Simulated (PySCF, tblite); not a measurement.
# C4H4B2F2S: geometry, infrared bands and NMR shifts

What infrared bands and NMR shifts should C4H4B2F2S (`Bc1scc(BF)c1F`) show?

Programs: tblite 0.8.0 and PySCF 2.14.0, with density-fitted response routines of our own. Each step states its level of theory. These are calculated values for one molecule in the gas phase, unless marked as measured. Atoms count from 0, in the outputs and in this text.

**1. The starting structure**

13 atoms, charge 0, multiplicity 1; geometry from: force field or distance geometry start.

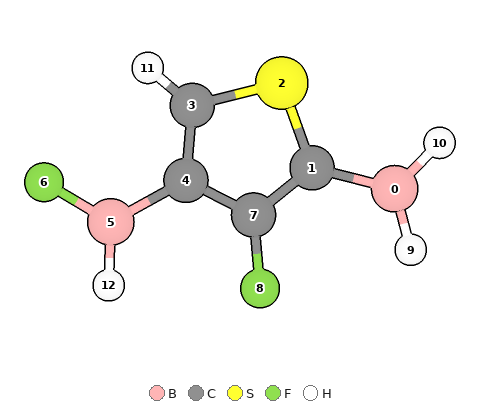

As it starts; boron pink, carbon grey, sulfur yellow, fluorine green, hydrogen white, atoms numbered; sticks join atoms by distance.

**2. Relaxing the molecule with GFN2-xTB**

The job: settings as JSON, then the geometry in Å.

```
{"job": {"kind": "relax", "xc": "GFN2-xTB", "basis": "xTB"}, "charge": 0, "multiplicity": 1}
B      2.787400     0.424800    -0.038600
C      1.231200     0.442700     0.190600
S      0.434400     1.477400     1.241300
C     -1.120700     0.891600     0.933600
C     -1.017800    -0.152000     0.024400
B     -2.258900    -0.955000    -0.509500
F     -3.582100    -0.637500    -0.037400
C      0.307700    -0.393300    -0.392200
F      0.639300    -1.364700    -1.292200
H      3.255800    -0.347200    -0.785200
H      3.468400     1.193000     0.532700
H     -2.036800     1.243200     1.398000
H     -2.112500    -1.822400    -1.283300
```

On the command line:

```
> OMP_NUM_THREADS=1 python probes_run.py task.json out
```

This one command runs all jobs of the session in turn.

The program printed:

```text
step      E/eV     max force
  0    -701.90422    3.194
  1    -702.23501    1.708
  2    -702.29967    1.163
  3    -702.31962    0.441
  4    -702.33654    0.402
  5    -702.34293    0.351
  6    -702.34870    0.178
  7    -702.35141    0.129
  8    -702.35352    0.105
  9    -702.35434    0.060
 10    -702.35483    0.069
 11    -702.35515    0.059
 12    -702.35534    0.041
 13    -702.35542    0.023
 14    -702.35547    0.020
 15    -702.35553    0.022
 16    -702.35558    0.018
 17    -702.35561    0.016
 18    -702.35563    0.015
 19    -702.35565    0.013
 20    -702.35568    0.020
 21    -702.35572    0.021
 22    -702.35577    0.018
 23    -702.35582    0.018
 24    -702.35587    0.017
 25    -702.35591    0.016
 26    -702.35593    0.011
 27    -702.35595    0.009
```

Step by step:

| step | energy from step 0 (eV) | largest force (eV/Å) |
| --- | --- | --- |
| 0 | 0.0000 | 3.1939 |
| 1 | -0.3308 | 1.7082 |
| 2 | -0.3954 | 1.1631 |
| 3 | -0.4154 | 0.4412 |
| 4 | -0.4323 | 0.4024 |
| 5 | -0.4387 | 0.3509 |
| 6 | -0.4445 | 0.1776 |
| 7 | -0.4472 | 0.1286 |
| 8 | -0.4493 | 0.1045 |
| 9 | -0.4501 | 0.0603 |
| 10 | -0.4506 | 0.0687 |
| 11 | -0.4509 | 0.0588 |
| 12 | -0.4511 | 0.0414 |
| 13 | -0.4512 | 0.0233 |
| 14 | -0.4512 | 0.0197 |
| 15 | -0.4513 | 0.0218 |
| 16 | -0.4514 | 0.0178 |
| 17 | -0.4514 | 0.0157 |
| 18 | -0.4514 | 0.0151 |
| 19 | -0.4514 | 0.0134 |
| 20 | -0.4515 | 0.0198 |
| 21 | -0.4515 | 0.0212 |
| 22 | -0.4515 | 0.0178 |
| 23 | -0.4516 | 0.0178 |
| 24 | -0.4516 | 0.0173 |
| 25 | -0.4517 | 0.0160 |
| 26 | -0.4517 | 0.0112 |
| 27 | -0.4517 | 0.0088 |

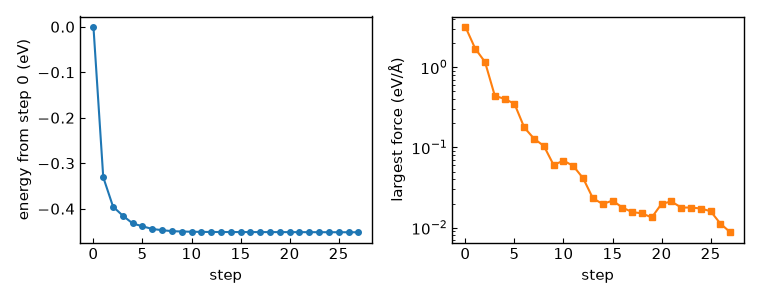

Energy and force, step by step.

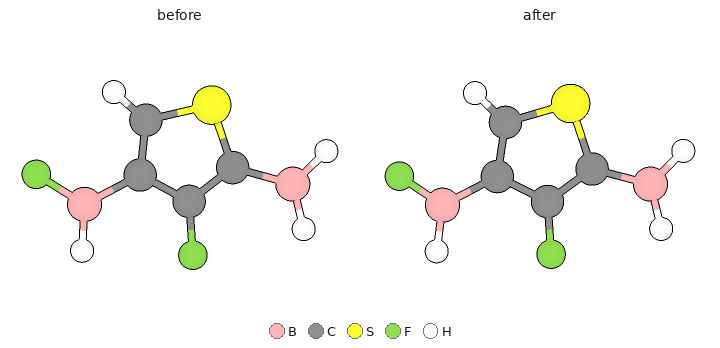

Before and after, at one scale.

Close pairs (by a distance rule), those that changed most:

| bond | before (Å) | after (Å) | change (Å) |
| --- | --- | --- | --- |
| B5–F6 | 1.440 | 1.319 | -0.121 |
| C1–S2 | 1.676 | 1.749 | +0.073 |
| B0–C1 | 1.573 | 1.523 | -0.050 |
| C7–F8 | 1.365 | 1.336 | -0.029 |
| C4–B5 | 1.572 | 1.545 | -0.026 |
| C3–H11 | 1.086 | 1.073 | -0.012 |
| C4–C7 | 1.410 | 1.420 | +0.009 |
| S2–C3 | 1.690 | 1.699 | +0.009 |

The end geometry stands in the next job.

**3. Harmonic vibrations with GFN2-xTB**

The job: settings as JSON, then the geometry in Å.

```
{"job": {"kind": "ir", "xc": "GFN2-xTB", "basis": "xTB"}, "charge": 0, "multiplicity": 1}
B      2.764786     0.430556    -0.032058
C      1.257899     0.424502     0.186039
S      0.435001     1.521874     1.271654
C     -1.088205     0.859264     0.914013
C     -1.046499    -0.173764     0.000621
B     -2.270182    -0.965452    -0.513447
F     -3.463753    -0.641221    -0.055336
C      0.302478    -0.387988    -0.386453
F      0.627028    -1.337041    -1.268851
H      3.228980    -0.338745    -0.776166
H      3.426171     1.199951     0.544773
H     -1.969210     1.249806     1.386147
H     -2.208884    -1.841255    -1.288664
```

The program printed:

```text
mode    cm-1     km/mol
  1      72.5      1.37
  2     123.5      1.26
  3     130.3      3.41
  4     192.5      0.23
  5     221.8      1.01
  6     243.9      0.55
  7     295.4      0.68
  8     298.2      1.07
  9     455.9      3.89
 10     458.4      0.53
 11     493.4     14.43
 12     563.4     23.02
 13     622.1      0.38
 14     676.7      7.60
 15     742.4    110.80
 16     766.8      3.00
 17     776.4      3.57
 18     809.6    149.78
 19     884.7     14.64
 20     915.4      3.50
 21    1011.8      3.29
 22    1047.3     70.64
 23    1116.9      1.63
 24    1153.2     14.08
 25    1227.9    305.28
 26    1279.1    298.26
 27    1379.4    229.01
 28    1420.3     58.99
 29    1510.9    343.34
 30    2645.8    111.38
 31    2659.5    106.25
 32    2705.1     94.29
 33    3154.6      0.14
```

Which atoms move in the most intense modes:

| cm⁻¹ | km/mol | atoms |
| --- | --- | --- |
| 742 | 110.8 | H12 45 %, B5 34 %, C4 15 % |
| 810 | 149.8 | H10 35 %, H9 34 %, B0 27 % |
| 1228 | 305.3 | B0 23 %, C1 15 %, H10 13 %, B5 12 % |
| 1279 | 298.3 | B5 50 %, F6 14 %, C7 13 % |
| 1379 | 229.0 | C4 44 %, C7 39 % |
| 1511 | 343.3 | C7 38 %, C1 31 %, C4 17 %, C3 11 % |
| 2646 | 111.4 | H12 92 % |
| 2660 | 106.2 | H10 54 %, H9 42 % |

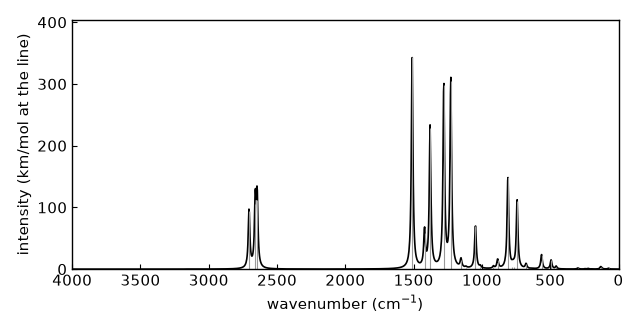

The infrared spectrum from these modes, unscaled. Lines are broadened to a width of 14 cm⁻¹ (Lorentzian).

**4. Shielding tensors: PBE0/pcSseg-1**

Settings changed since step 3:

```diff
@@ -1,2 +1,2 @@
-{"job": {"kind": "ir", "xc": "GFN2-xTB", "basis": "xTB"}, "charge": 0, "multiplicity": 1}
+{"job": {"kind": "nmr", "xc": "PBE0", "basis": "pcSseg-1"}, "charge": 0, "multiplicity": 1}
 B      2.764786     0.430556    -0.032058
```

Level: GIAO PBE0/pcSseg-1 NMR shielding, non-relativistic, gas phase.

The program printed:

```text
coarse grid: 12792 points
cycle   1  E = -801.6615430909  dE =  1.443e+00  |g| = 6.341e-01  |ddm| = 3.625e+00
cycle   2  E = -801.5876824744  dE =  7.386e-02  |g| = 9.343e-01  |ddm| = 1.179e+00
cycle   3  E = -801.7367459904  dE = -1.491e-01  |g| = 8.911e-02  |ddm| = 7.217e-01
cycle   4  E = -801.7376306512  dE = -8.847e-04  |g| = 6.232e-02  |ddm| = 1.355e-01
cycle   5  E = -801.7386700871  dE = -1.039e-03  |g| = 1.341e-02  |ddm| = 7.833e-02
cycle   6  E = -801.7387150528  dE = -4.497e-05  |g| = 5.274e-03  |ddm| = 1.796e-02
cycle   7  E = -801.7387212501  dE = -6.197e-06  |g| = 1.141e-03  |ddm| = 4.973e-03
final grid: 123696 points
cycle   8  E = -801.8022205303  dE = -4.215e-05  |g| = 9.605e-03  |ddm| = 3.297e-02
cycle   9  E = -801.8021822507  dE =  3.828e-05  |g| = 1.543e-02  |ddm| = 2.611e-02
cycle  10  E = -801.8022437721  dE = -6.152e-05  |g| = 1.562e-03  |ddm| = 1.751e-02
cycle  11  E = -801.8022443532  dE = -5.812e-07  |g| = 5.273e-04  |ddm| = 1.907e-03
cycle  12  E = -801.8022444190  dE = -6.582e-08  |g| = 1.371e-04  |ddm| = 5.338e-04
cycle  13  E = -801.8022444225  dE = -3.433e-09  |g| = 6.451e-05  |ddm| = 1.719e-04
cycle  14  E = -801.8022444235  dE = -1.045e-09  |g| = 1.346e-05  |ddm| = 7.050e-05
cycle  15  E = -801.8022444236  dE = -5.366e-11  |g| = 4.828e-06  |ddm| = 1.989e-05
converged SCF energy = -801.8022444236

GIAO shielding tensors (ppm)
atom      isotropic    diamagn.    paramagn.     s11        s22        s33       span
  0 B       41.374     189.839    -148.465    -11.244     -2.817    138.185    149.429
  1 C       47.964     263.178    -215.214    -33.831     37.198    140.526    174.357
  2 S      249.512    1057.137    -807.626     65.228    284.595    398.712    333.484
  3 C       21.848     261.497    -239.649    -89.762      1.069    154.238    244.000
  4 C       52.455     257.285    -204.830    -24.353     29.117    152.600    176.954
  5 B       57.652     191.617    -133.965     18.214     64.681     90.062     71.848
  6 F      211.472     465.329    -253.858     17.876    105.473    511.066    493.190
  7 C        0.732     246.808    -246.076    -72.010     18.493     55.712    127.722
  8 F      276.741     473.847    -197.106    118.493    274.576    437.154    318.660
  9 H       24.444      29.229      -4.786     19.816     25.477     28.037      8.221
 10 H       25.021      29.021      -4.000     20.097     26.134     28.833      8.736
 11 H       23.033      31.295      -8.262     20.756     21.498     26.845      6.090
 12 H       25.997      28.952      -2.955     22.778     26.945     28.268      5.490
```

It took 50 s on 1 thread of Arm Neoverse N1, shared host; peak memory 0.81 GiB.

The references, computed at this level on geometries of the same kind, shield at (ppm): 1H TMS 31.72, 13C TMS 186.9, 19F CFCl3 170.9, 11B BF3·OEt2 100.1, 33S CS2 504. Their shielding less the atom's gives the shift. The references are single molecules in the gas phase, so shifts against H2O, NH3, PH3, H3PO4 or CFCl3 are not on the usual liquid scales and can be off by tens of ppm. Atoms listed in one row are averaged.

| atoms | environment | σ (ppm) | δ (ppm) | δ scaled to CDCl3 |
| --- | --- | --- | --- | --- |
| C7 | aromatic carbon bearing fluorine | 0.7 | 186.2 | 179.8 |
| C3 | aromatic CH next to the ring sulfur | 21.8 | 165.1 | 154.8 |
| C1 | substituted aromatic carbon next to the ring sulfur | 48.0 | 139.0 | 129.3 |
| C4 | substituted aromatic carbon | 52.5 | 134.5 | 129.3 |
| H11 | hydrogen on an aromatic CH next to the ring sulfur | 23.03 | 8.68 | 8.29 |
| H9, H10 | hydrogen on a boron bonded to C | 24.73 | 6.98 | – |
| H12 | hydrogen on a boron bonded to C, F | 26.00 | 5.72 | – |
| B0 | boron bonded to C, 2 H | 41.4 | 58.7 | – |
| B5 | boron bonded to C, F, H | 57.7 | 42.4 | – |
| S2 | aromatic ring sulfur | 250 | 254 | – |
| F6 | fluorine bonded to B | 211.5 | -40.5 | – |
| F8 | aryl fluorine | 276.7 | -105.8 | – |

The scaled column applies a straight-line fit of computed shieldings to shifts measured in CDCl3, with any fitted terms for Cl, Br or S neighbours, and one for carbons that bear F (root-mean-square error 0.16 ppm for H, 1.9 ppm for C).

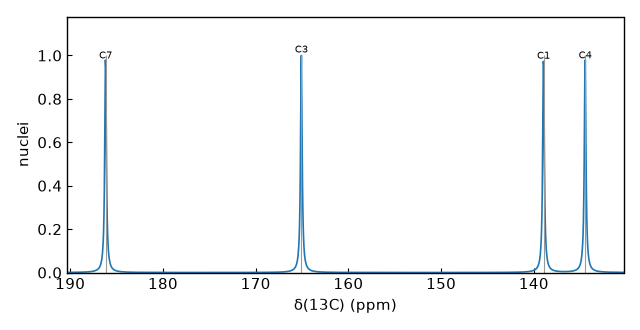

13C lines at the computed shifts, without couplings. Lines are broadened to a width of 0.21 ppm (Lorentzian).

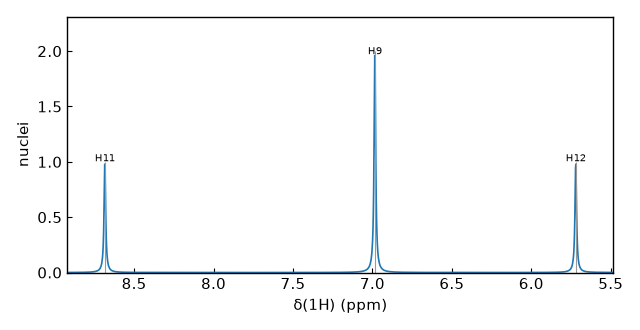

1H lines at the computed shifts, without couplings. Lines are broadened to a width of 0.01 ppm (Lorentzian).

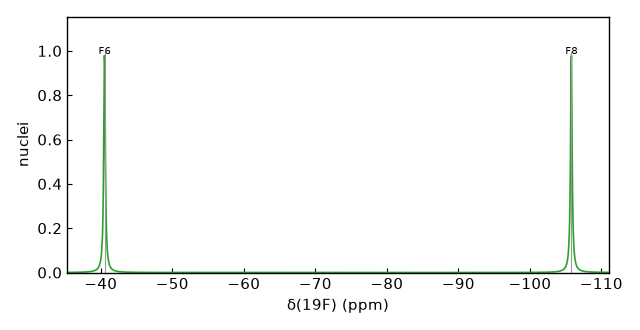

19F lines at the computed shifts, without couplings. Lines are broadened to a width of 0.26 ppm (Lorentzian).

Charges from the same density, by scheme (e):

| atoms | Mulliken | IAO | Hirshfeld | ESP fit |
| --- | --- | --- | --- | --- |
| B0 | 0.29 | -0.02 | 0.10 | 0.19 |
| C1 | -0.58 | -0.33 | -0.13 | -0.14 |
| S2 | 0.34 | 0.41 | 0.15 | 0.06 |
| C3 | -0.24 | -0.24 | -0.04 | -0.20 |
| C4 | -0.31 | -0.24 | -0.12 | -0.28 |
| B5 | 0.58 | 0.39 | 0.22 | 0.60 |
| F6 | -0.28 | -0.30 | -0.13 | -0.29 |
| C7 | 0.41 | 0.34 | 0.10 | 0.27 |
| F8 | -0.25 | -0.24 | -0.05 | -0.16 |

IAO charges:

B0 -0.02; C1 -0.33; S2 0.41; C3 -0.24; C4 -0.24; B5 0.39; F6 -0.30; C7 0.34; F8 -0.24; H9 0.03; H10 0.02; H11 0.19; H12 0.00

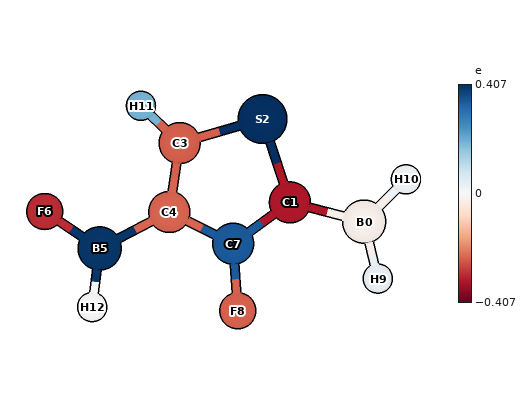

IAO charges, as colours on the atoms.

Mayer bond orders: B0–C1 1.03, C1–S2 1.08, S2–C3 1.29, C3–C4 1.43, C4–B5 0.96, B5–F6 1.14, C4–C7 1.26, C7–F8 0.99, C7–C1 1.47.

Ring of atoms C1, S2, C3, C4, C7: NICS(0) -10.9, NICS(1) -10.2, NICS(1)zz -22.5 ppm (means of both faces).

**5. Summary of results**

| quantity | value |
| --- | --- |
| strongest single infrared mode (GFN2-xTB) | 1511 cm⁻¹, 343 km/mol |
| zero-point energy (GFN2-xTB) | 45.8 kcal/mol |
| 13C shifts against TMS (PBE0/pcSseg-1) | 186.2, 165.1, 139.0, 134.5 ppm |
| 1H shifts against TMS (PBE0/pcSseg-1, means over atoms taken as alike) | 8.68, 6.98, 5.72 ppm |
| 11B shifts against BF3·OEt2 (PBE0/pcSseg-1) | 58.7, 42.4 ppm |
| 33S shifts against CS2 (PBE0/pcSseg-1) | 254 ppm |
| 19F shifts against CFCl3 (PBE0/pcSseg-1) | -40.5, -105.8 ppm |

**Reading.** The optimisation took 27 steps and gained 0.452 eV; among the close pairs (by a distance rule), B5–F6 changed most, from 1.440 to 1.319 Å. All 33 modes are real, so the xTB geometry is a minimum. The strongest single mode, at 1511 cm⁻¹, is carried by C7, C1, C4, C3. GFN2-xTB is a fitted tight-binding method: band positions and strengths are rough. Its intensities can rank the bands wrongly. At PBE0/pcSseg-1: The widest tensor belongs to F6: span 493 ppm, with a paramagnetic part of -254 ppm. NICS(1)zz of -23 ppm above the planar ring from C1 marks a diatropic (aromatic) ring current.
